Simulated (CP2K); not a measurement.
# GeH2ClF (SMILES [F][GeH2][Cl]): AM1

Aim: the vertical singlet–triplet gap of GeH2ClF at AM1, from 2 runs. 

The calculation is run with CP2K 2026.2.

8 further runs of the same task are left out: 8 set aside as unsound or not needed. Runs told in other sessions of the task aren't counted.

## 1. The structure to begin with

GeH2ClF: 5 atoms, total charge 0, spin state singlet. SMILES: `[F][GeH2][Cl]`. The shape is that of a PBE0-D4/def2-TZVP optimisation.

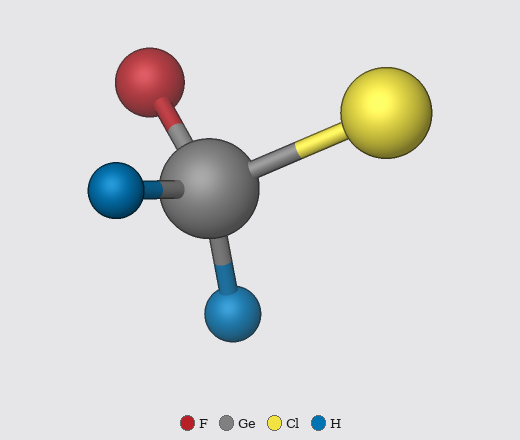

The structure, seen from a chosen angle (fluorine red, germanium grey, chlorine yellow, hydrogen blue).

## 2. A single-point energy at AM1

molecule.pdb reads:

```
HETATM    1 F    MOL A   1      -0.242  -0.508   1.589  1.00  0.00           F
HETATM    2 Ge   MOL A   1       0.140  -0.089  -0.046  1.00  0.00          GE
HETATM    3 Cl   MOL A   1      -1.390   1.245  -0.699  1.00  0.00          CL
HETATM    4 H    MOL A   1       0.068  -1.376  -0.867  1.00  0.00           H
HETATM    5 H    MOL A   1       1.475   0.654  -0.018  1.00  0.00           H
END
```

calc.inp reads:

```
&FORCE_EVAL
  METHOD QUICKSTEP
  &DFT
    &QS
      METHOD AM1
      EPS_DEFAULT 1.0E-10
      &SE
        &COULOMB
          CUTOFF [angstrom] 50
          RC_RANGE [angstrom] 0
        &END COULOMB
        &EXCHANGE
          CUTOFF [angstrom] 50
          RC_RANGE [angstrom] 0
        &END EXCHANGE
      &END SE
    &END QS
    &POISSON
      PERIODIC NONE
      POISSON_SOLVER ANALYTIC
    &END POISSON
    &SCF
      SCF_GUESS ATOMIC
      EPS_SCF 1.0E-07
      MAX_SCF 150
      ADDED_MOS 8
      &DIAGONALIZATION
        ALGORITHM STANDARD
      &END DIAGONALIZATION
      &MIXING
        METHOD DIRECT_P_MIXING
        ALPHA 0.4
      &END MIXING
    &END SCF
    &PRINT
      &MOMENTS
        PERIODIC F
        REFERENCE COM
        MAX_MOMENT 1
      &END MOMENTS
      &MO ON
        ENERGIES T
        OCCUPATION_NUMBERS T
        NDIGITS 6
        &EACH
          QS_SCF 0
        &END EACH
        ADD_LAST NUMERIC
      &END MO
      &HIRSHFELD OFF
      &END HIRSHFELD
    &END PRINT
  &END DFT
  &SUBSYS
    &CELL
      ABC 14.9 14.6 14.5
      PERIODIC NONE
    &END CELL
    &TOPOLOGY
      COORD_FILE_NAME molecule.pdb
      COORD_FILE_FORMAT PDB
      CONN_FILE_FORMAT OFF
      &CENTER_COORDINATES
      &END CENTER_COORDINATES
    &END TOPOLOGY
  &END SUBSYS
&END FORCE_EVAL
&GLOBAL
  PROJECT calc
  RUN_TYPE ENERGY
  PRINT_LEVEL MEDIUM
&END GLOBAL
```

On the command line:

```
$ OMP_NUM_THREADS=1 cp2k.psmp -i calc.inp > calc.out 2>&1
```

Standard output:

```text
CP2K| version string:                                       CP2K version 2026.2
[...]
 GLOBAL| Method name                                                        CP2K
[...]
 GLOBAL| Run type                                                         ENERGY
[...]
 *** WARNING in qs_environment.F:2210 :: More added MOs requested than     ***
 *** available. The full set of unoccupied MOs will be used. Use           ***
 *** 'ADDED_MOS -1' to always use all available MOs and to get rid of this ***
[...]
                             - Atoms:                                          5
[...]
                             - Spherical basis functions:                     14
[...]
 Number of electrons:                                                         20
[...]
     1 P_Mix/Diag. 0.40E+00    0.0     0.65259152       -33.3524909662 -3.34E+01
[...]
    19 DIIS/Diag.  0.28E-07    0.0     0.00000007       -35.6648672871 -4.26E-14
  *** SCF run converged in    19 steps ***
  Core-core repulsion energy [eV]:                            787.73831005270097
  Core Hamiltonian energy [eV]:                             -1619.34936097830268
  Two-electron integral energy [eV]:                         -277.75868603176735
  Electronic energy [eV]:                                   -1758.22870399418639
  Total energy [eV]:                                         -970.49039394148531
  Atomic reference energy [eV]:                               966.46642192855256
  Heat of formation [kcal/mol]:                               -92.79500643059059
[...]
 SE_DIPOLE| Moment [Debye]         -2.29388304       1.12966459       1.10274122
 SE_DIPOLE| Derivative [a.u.]       0.00000000       0.00000000       0.00000000
 ENERGY| Total FORCE_EVAL ( QS ) energy [hartree]            -35.664867287065810
[...]
```

Wall time 0.22 s (1 thread of Arm Neoverse V2, shared host).

## 3. The triplet

molecule.pdb is that of step 2.

molecule.inp reads:

```
&global
  project_name molecule
  run_type ENERGY
  print_level MEDIUM
&end global

&force_eval
  method QS
  &dft
    charge 0
    multiplicity 3
    lsd T
    &qs
      method AM1
      eps_default 1.0E-10
      &se
        &coulomb
          cutoff [angstrom] 50
          rc_range [angstrom] 0
        &end coulomb
        &exchange
          cutoff [angstrom] 50
          rc_range [angstrom] 0
        &end exchange
      &end se
    &end qs
    # no periodic images
    &poisson
      periodic NONE
      poisson_solver ANALYTIC
    &end poisson
    &scf
      scf_guess ATOMIC
      eps_scf 1.0E-07
      max_scf 150
      added_mos 8
      &diagonalization
        algorithm STANDARD
      &end diagonalization
      &mixing
        method DIRECT_P_MIXING
        alpha 0.4
      &end mixing
    &end scf
    &print
      &moments
        periodic F
        reference COM
        max_moment 1
      &end moments
      &mo ON
        energies T
        occupation_numbers T
        ndigits 6
        &each
          qs_scf 0
        &end each
        add_last NUMERIC
      &end mo
      &hirshfeld OFF
      &end hirshfeld
    &end print
  &end dft
  &subsys
    &cell
      abc [angstrom] 14.9 14.6 14.5
      periodic NONE
    &end cell
    &topology
      coord_file_name molecule.pdb
      coord_file_format PDB
      conn_file_format OFF
      &center_coordinates
      &end center_coordinates
    &end topology
  &end subsys
&end force_eval
```

On the command line:

```
$ OMP_NUM_THREADS=1 cp2k.psmp -i molecule.inp > molecule.out 2>&1
```

Standard output:

```text
CP2K| version string:                                       CP2K version 2026.2
[...]
 GLOBAL| Method name                                                        CP2K
[...]
 GLOBAL| Run type                                                         ENERGY
[...]
 *** WARNING in qs_environment.F:2191 :: More ADDED_MOs requested for beta ***
 *** spin than available.                                                  ***
 *** WARNING in qs_environment.F:2210 :: More added MOs requested than     ***
 *** available. The full set of unoccupied MOs will be used. Use           ***
 *** 'ADDED_MOS -1' to always use all available MOs and to get rid of this ***
[...]
                             - Atoms:                                          5
[...]
                             - Spherical basis functions:                     14
[...]
 Number of electrons:                                                         11
[...]
     1 P_Mix/Diag. 0.40E+00    0.0     0.40838743       -33.3524909662 -3.34E+01
[...]
   138 DIIS/Diag.  0.86E-07    0.0     0.00000010       -35.5393336306 -4.26E-14
  *** SCF run converged in   138 steps ***
  Core-core repulsion energy [eV]:                            787.73831005270097
  Core Hamiltonian energy [eV]:                             -1590.45911555631437
  Two-electron integral energy [eV]:                         -328.70728784932533
  Electronic energy [eV]:                                   -1754.81275948097687
  Total energy [eV]:                                         -967.07444942827590
  Atomic reference energy [eV]:                               966.46642192855256
  Heat of formation [kcal/mol]:                               -14.02144835139864
[...]
 SE_DIPOLE| Moment [Debye]          0.18243481      -1.18386520       2.52783646
 SE_DIPOLE| Derivative [a.u.]       0.00000000       0.00000000       0.00000000
 ENERGY| Total FORCE_EVAL ( QS ) energy [hartree]            -35.539333630592608
[...]
```

Run time: 0.42 s. Hardware: 1 thread of Arm Neoverse V2, shared host.

## 4. Results

At AM1:

| quantity | value |
| --- | --- |
| singlet: total energy | -35.66487 Eh |
| singlet: dipole moment | 2.78 D |
| singlet: HOMO energy | -11.61 eV |
| singlet: LUMO energy | -0.83 eV |
| singlet: HOMO–LUMO gap | 10.79 eV |
| singlet: heat of formation | -92.8 kcal/mol |
| triplet: total energy | -35.53933 Eh |
| triplet: dipole moment | 2.80 D |
| triplet: HOMO energy (highest over α and β) | -8.16 eV |
| triplet: LUMO energy (lowest over α and β) | -4.05 eV |
| triplet: heat of formation | -14.0 kcal/mol |
| vertical energy of the triplet above the singlet | 3.416 eV |

At this shape the triplet lies 3.42 eV (330 kJ/mol) above the singlet.
